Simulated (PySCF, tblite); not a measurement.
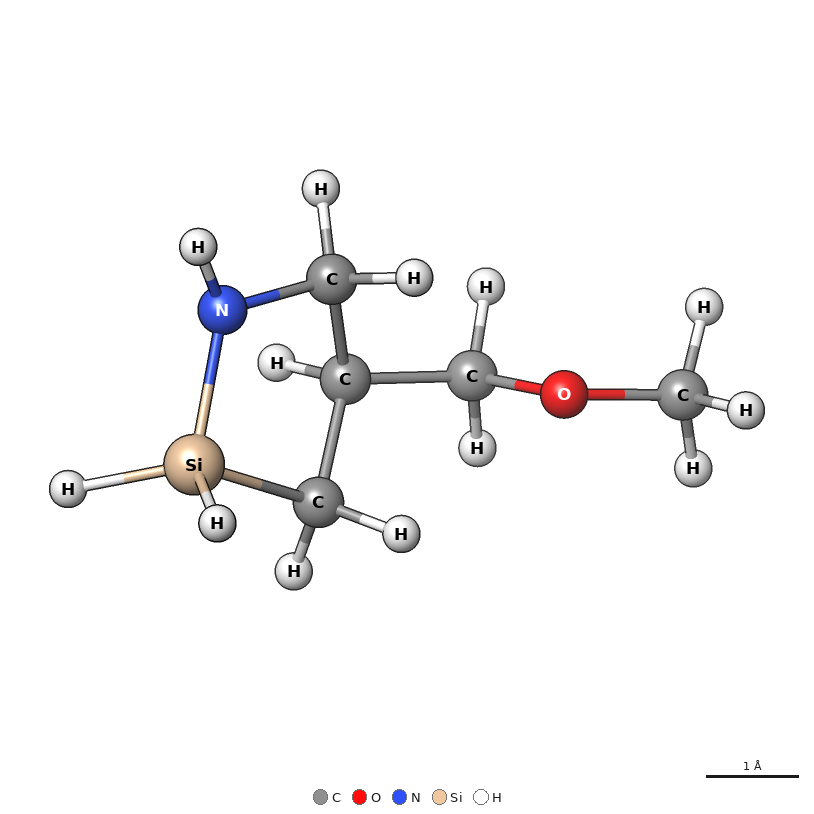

Every bond is drawn as one stick, whatever its order.

Computed geometry: GFN2-xTB optimisation. A GFN2-xTB frequency run at this geometry shows a minimum.

> What is the molecular formula?

C₅H₁₃NOSi, 21 atoms: 5 carbon, 13 hydrogen, 1 nitrogen, 1 oxygen and 1 silicon.

> Give a SMILES string for it.

COC[C@@H]1CN[SiH2]C1

> What is the point group of this geometry?

C1.

The parts below concern this one geometry. Atoms keep their numbers from picture to picture.

### Shape

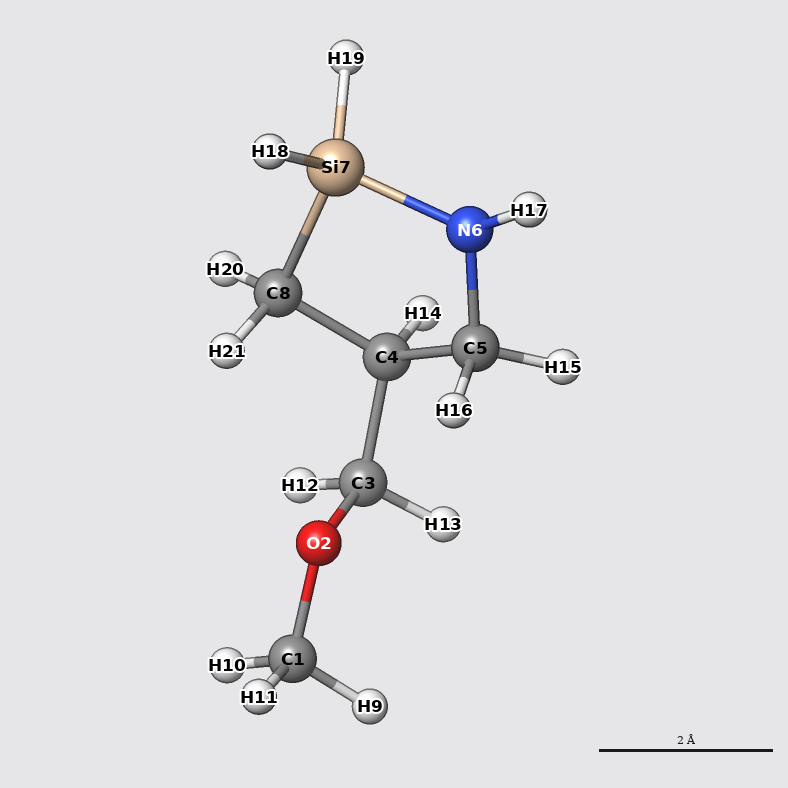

Numbered structure. A GFN2-xTB frequency run at this geometry shows a minimum.

Estimate the angles O2–C1–H10, O2–C1–H11, O2–C3–C4, O2–C3–H12, O2–C3–H13, C3–C4–C8, C4–C5–N6, C4–C5–H16, C4–C8–Si7, C5–N6–Si7, C8–C4–H14, C8–Si7–H18.

| angle | degrees |
| --- | --- |
| O2–C1–H10 | 111.3 |
| O2–C1–H11 | 106.7 |
| O2–C3–C4 | 110.0 |
| O2–C3–H12 | 109.8 |
| O2–C3–H13 | 109.7 |
| C3–C4–C8 | 112.6 |
| C4–C5–N6 | 106.3 |
| C4–C5–H16 | 109.2 |
| C4–C8–Si7 | 103.9 |
| C5–N6–Si7 | 114.1 |
| C8–C4–H14 | 108.8 |
| C8–Si7–H18 | 111.8 |

### Dipole moment

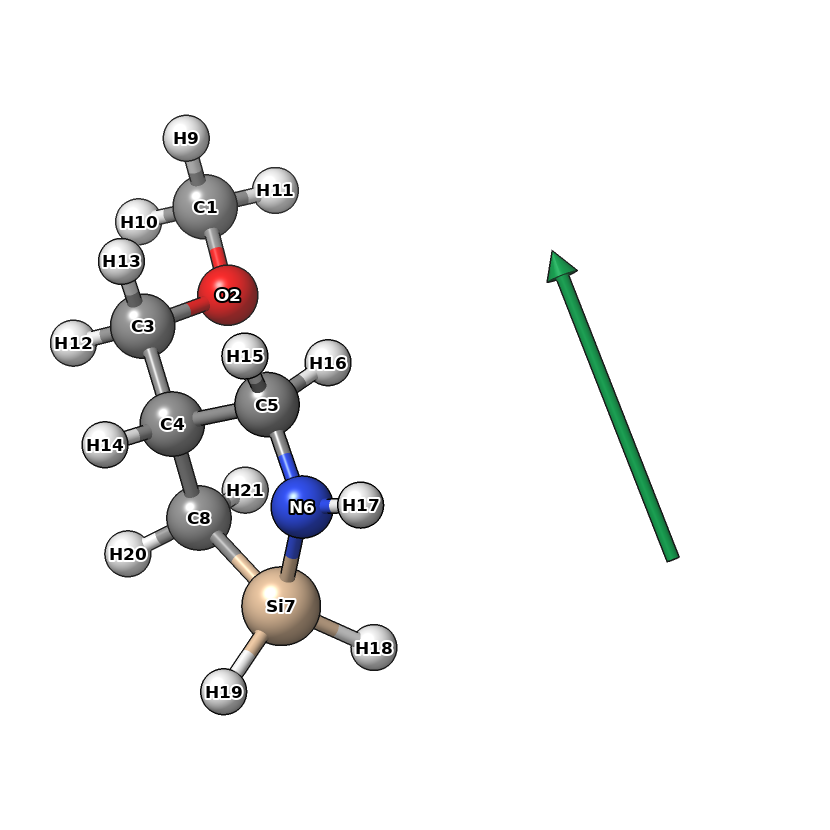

The arrow beside the molecule shows the direction of the dipole moment, from the negative to the positive end (its length means nothing). A GFN2-xTB frequency run at this geometry shows a minimum. Method: PBE0/pcSseg-1, gas phase (PySCF 2.14.0).

> Estimate the dipole moment.

1.74 D; it points from the side of H18, H19 to the side of H9 (the outermost atoms at the two ends).

### NMR shielding

The questions are on isotropic NMR shieldings of the C atoms. A GFN2-xTB frequency run at this geometry shows a minimum. Method: GIAO PBE0/pcSseg-1 NMR shielding, non-relativistic, gas phase (PySCF 2.14.0).

> Which C atom is the most shielded (lowest chemical shift)?

C8 (174.6 ppm).

> Which C atom is the least shielded (highest chemical shift)?

C3 (109.6 ppm).

> How wide is the range of C shifts?

65.0 ppm.

Give the isotropic NMR shieldings of the C atoms atom by atom.

| atom | σ (ppm) |
| --- | --- |
| C1 | 125.6 |
| C3 | 109.6 |
| C4 | 143.9 |
| C5 | 135.3 |
| C8 | 174.6 |

### Ring current

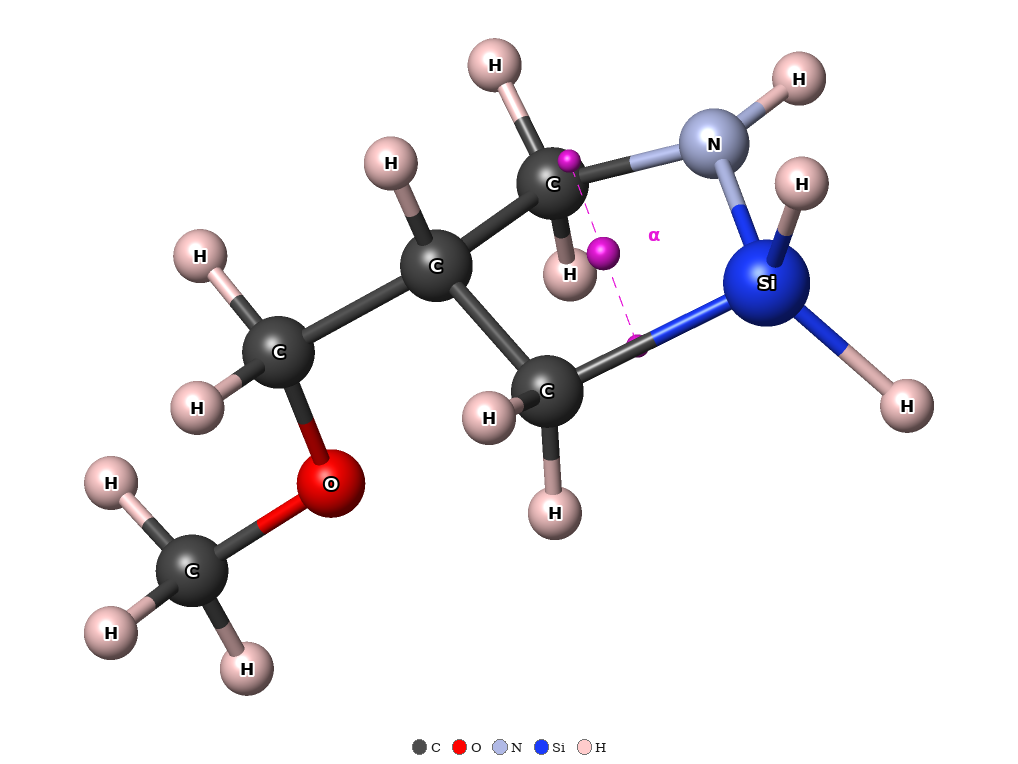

The small points mark where nucleus-independent chemical shifts (NICS) were computed: at the centre of each lettered ring and 1 Å above and below it. A GFN2-xTB frequency run at this geometry shows a minimum. Method: GIAO PBE0/pcSseg-1 NMR shielding, non-relativistic, gas phase (PySCF 2.14.0).

Give NICS(0), NICS(1) and the out-of-plane component NICS(1)zz for each ring (means of the two sides).

```csv
ring,members,NICS(0),NICS(1),NICS(1)zz
α,C3NSi,−6.7,−3.4,−2.6
```

Values in ppm.

> What do the values say about the ring currents?

Ring α: weak, as in a non-aromatic ring. NICS is one index among several.

### Quadrupole coupling

A GFN2-xTB frequency run at this geometry shows a minimum. Electric field gradients from the ground-state density, PBE0/pcSseg-1 (PySCF 2.14.0), non-relativistic apart from any core potentials.

Give the largest field-gradient component, the quadrupole coupling constant and the asymmetry for 17O at O2 (Q = −25.6 mb), 14N at N6 (Q = 20.44 mb), 2H at H9 (Q = 2.86 mb), 2H at H10 (Q = 2.86 mb).

```csv
atom,V_zz (a.u.),e²qQ/h (MHz),η
O2,−2.036,12.25,0.96
N6,−1.074,−5.16,0.36
H9,0.288,0.194,0.08
H10,0.288,0.194,0.08
```

The geometry is semi-empirical. Around Si such bond lengths and angles can be off by a tenth of an ångström or more and by several degrees, and values that hang on the shape move with them.

Wall time with 21 atoms in the input: PBE0/pcSseg-1 NMR shielding in PySCF, 72 s, on one thread of Arm Neoverse N1. The hosts were shared with other jobs.
